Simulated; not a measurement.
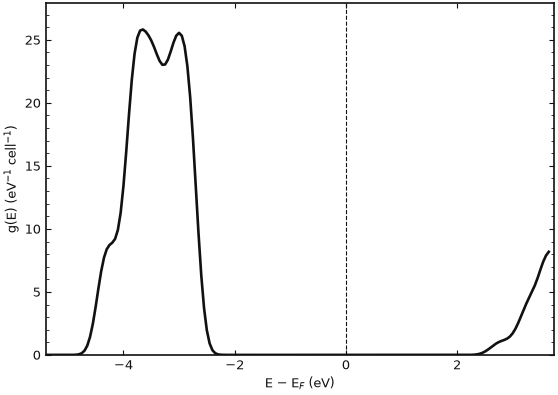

Describe the figure.

Density of states of CsSrBr₃, space group Cmcm, 10 atoms in the cell, NaFeF3-63 type type. Level of theory: DFT, r2SCAN+rVV10, plane waves, PAW, no spin polarisation, 6×6×4 k mesh, 500 eV cutoff, Fermi-Dirac smearing of 0.03 eV. Energies are counted from the Fermi level. The curve is built from the levels of the k mesh with Gaussians 0.3 eV wide, which also blur the band edges.

There is a gap; over the k points computed it is 5.19 eV. The upper group of valence states starts about 1.9 eV under the valence-band top (which lies at −2.6 eV on this axis), with a gap beneath it; it holds about 36 electrons a cell.

The r2SCAN+rVV10 single point behind this (10 atoms in its input) took 16 s of wall time on 4 threads of AMD EPYC 9R45 (Zen 5), with a peak memory of 2.9 GiB. The host was shared, so the time is rough. The program was a development build.
